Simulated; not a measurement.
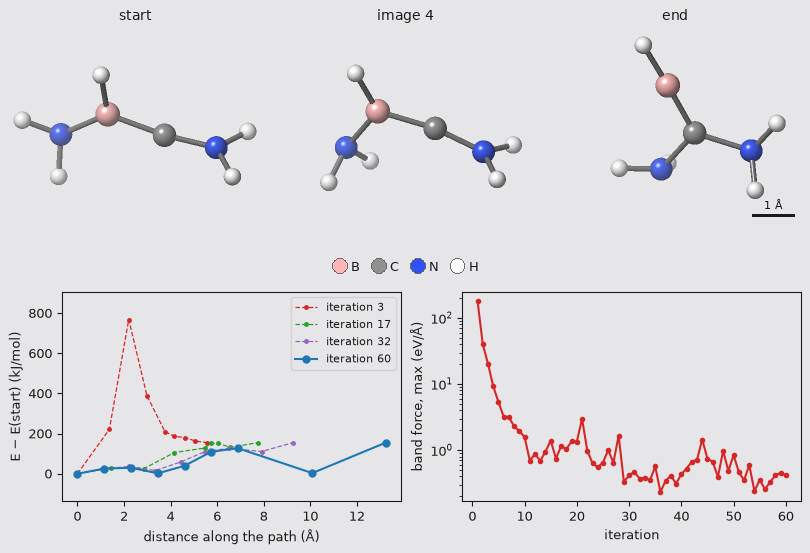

A nudged-elastic-band calculation for CH$_{5}$BN$_{2}$. Images are numbered from 0 (start) to 8 (end). The plot follows the band through its iterations. A ball-and-stick model, seen at a tilt.

These are results of RKS BLYP/def2-SVP, not measurements. Set-up: 7 movable images; climbing image; force threshold 0.03 eV/Å; iteration limit 60; starting path through a guess of the saddle point.

Q: Did the band converge, and can the barrier be trusted?

A: The result isn't final. The band hadn't converged when the run stopped after 60 iterations. The largest component of the band force went from 180 to 0.42 eV/Å. The largest force component is 0.49 eV/Å at the start and 0.00 eV/Å at the end; an end with forces this large is no minimum, and the barrier measured from it can be far off. The first iteration put the highest image at 4348.0 kJ/mol. Relative to the start the highest point is image 8 at +154.8 kJ/mol and the end lies at +154.8 kJ/mol, but the profile dips to +1.9 kJ/mol at image 3 on the way, so there may be more than one step; on an unconverged band the side maxima are provisional.

The run took 9.5 min on 1 thread of Intel(R) Xeon(R) 6975P-C (Granite Rapids) (shared host), peak memory 0.12 GiB.
